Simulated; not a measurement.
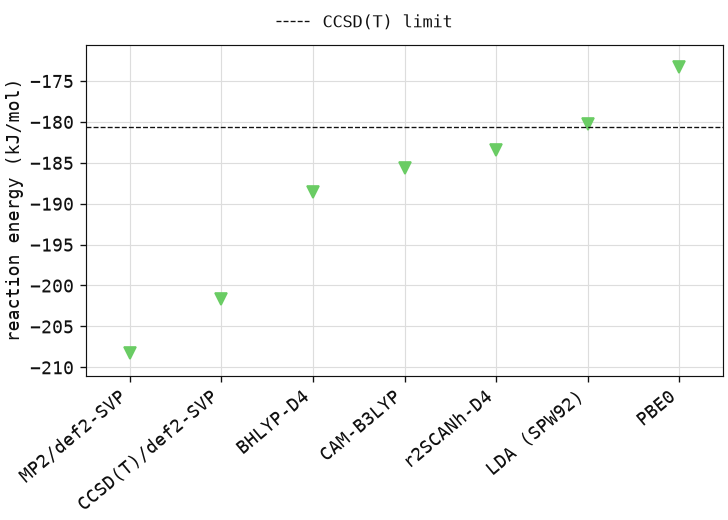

Electronic reaction energy of CH₅B₂F (CBBF) + CH₄OS (OCS) → CH₄BFOS (FBOCS) + CH₅B (BC) (SMILES in brackets) at several levels (functionals in def2-TZVPP unless a basis is named), isolated molecules at PBE0-D4 triple-zeta geometries, minima by their frequencies, no zero-point or thermal terms. The line is frozen-core CCSD(T) at the basis limit (MP2 extrapolated from triple and quadruple zeta, plus CCSD(T) less MP2 in a smaller set). No dispersion term is added to CAM-B3LYP and PBE0. The distance of MP2/def2-SVP and CCSD(T)/def2-SVP to the limit includes basis error. The limit lies 4.0 kJ/mol from CCSD(T)/def2-TZVPP, so the line itself is uncertain by a part of that.

Question: What do zero-point energy and temperature add?

Answer: Zero-point change −0.8 kJ/mol; at 298.15 K and 1 bar the CCSD(T) limit plus thermal terms gives an enthalpy of reaction of −182.2 and a free energy of −178.4 kJ/mol (harmonic PBE0-D4 modes, ideal gas).

Question: Give the values.

Answer:
```csv
level,kJ/mol,less CCSD(T) limit
MP2/def2-SVP,−208.3,−27.6
CCSD(T)/def2-SVP,−201.6,−21.0
BHLYP-D4,−188.6,−7.9
CAM-B3LYP,−185.7,−5.0
r2SCANh-D4,−183.5,−2.8
LDA (SPW92),−180.3,0.4
PBE0,−173.4,7.3
CCSD(T) limit,−180.7,0.0
```

Known limits of this run: one conformer of each flexible molecule.
